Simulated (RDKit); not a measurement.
## Geometry relaxation, with input and output: CH₂BrNSi

System: CH₂BrNSi, SMILES Br[SiH]1C=N1.
Method: MMFF94 (RDKit 2026.09.1).

The geometry comes from this level: GFN2-xTB.

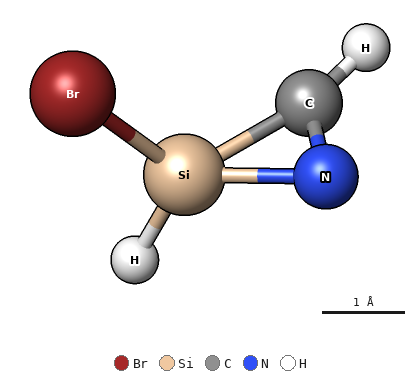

The input geometry (ball-and-stick view, seen at a tilt). Bond lengths as drawn: Br–Si 2.21 Å, C–H 1.07 Å, C–N 1.29 Å, C–Si 1.82 Å, H–Si 1.43 Å and N–Si 1.79 Å.

**Input file (ff.py)**
```python
import json
import numpy as np
from rdkit import Chem
from rdkit.Chem import AllChem

mol = Chem.MolFromMolFile("mol.sdf", removeHs=False)
symbols = [a.GetSymbol() for a in mol.GetAtoms()]
start = mol.GetConformer().GetPositions().copy()

props = AllChem.MMFFGetMoleculeProperties(mol, mmffVariant="MMFF94")
ff = AllChem.MMFFGetMoleculeForceField(mol, props)
e0 = ff.CalcEnergy()
print(f"start   E = {e0:.5f} kcal/mol")
path, flag, n = [], 1, 0
while flag and n < 2000:
    flag = ff.Minimize(maxIts=20, forceTol=0.0001)
    n += 20
    path.append((n, ff.CalcEnergy(), mol.GetConformer().GetPositions().tolist()))
    print(f"{n:5d}   E = {path[-1][1]:.5f} kcal/mol")
print("converged" if flag == 0 else "iteration limit reached")
final = mol.GetConformer().GetPositions()
for a, p in zip(symbols, final):
    print(f"{a:<2} {p[0]:11.5f} {p[1]:11.5f} {p[2]:11.5f}")
print(f"energy gained {e0 - path[-1][1]:.4f} kcal/mol")
json.dump(dict(symbols=symbols, start=start.tolist(), start_energy=e0, energy=path[-1][1], final=final.tolist(), path=path, success=flag == 0), open("results.json", "w"))
```

**File mol.sdf**
```

     RDKit          3D

  6  6  0  0  0  0  0  0  0  0999 V2000
   -1.9253   -0.6388   -1.4881 Br  0  0  0  0  0  0  0  0  0  0  0  0
    0.0213    0.0531   -0.7050 Si  0  0  1  0  0  4  0  0  0  0  0  0
    0.2019    0.1984    1.1017 C   0  0  0  0  0  0  0  0  0  0  0  0
    0.7244   -0.8877    0.6453 N   0  0  0  0  0  0  0  0  0  0  0  0
    0.8334    0.7285   -1.6703 H   0  0  0  0  0  0  0  0  0  0  0  0
    0.1442    0.5465    2.1165 H   0  0  0  0  0  0  0  0  0  0  0  0
  2  1  1  0
  3  2  1  0
  4  3  2  0
  4  2  1  0
  2  5  1  6
  6  3  1  0
M  END
$$$$
```

Command:
```bash
python ff.py
```

**What the program printed**
```
start   E = 19.27531 kcal/mol
   20   E = 12.31309 kcal/mol
converged
Br    -1.88146    -0.72675    -1.40610
Si    -0.09876     0.29727    -0.63939
C      0.19952     0.16535     1.07022
N      0.69041    -0.85944     0.51841
H      0.95225     0.60049    -1.64293
H      0.13795     0.52308     2.09989
energy gained 6.9622 kcal/mol
```

**Key numbers**

```tsv
quantity	value
outcome	converged
total energy	0.019622 hartree
hardware	1 thread of Arm Neoverse V2, 24 GiB of memory available, shared host
peak memory	0.073 GiB
```

The RDKit run behind this (6 atoms in its input) took 0.16 s of wall time on one thread of Arm Neoverse V2. The machine was shared with other jobs, which can slow a run.
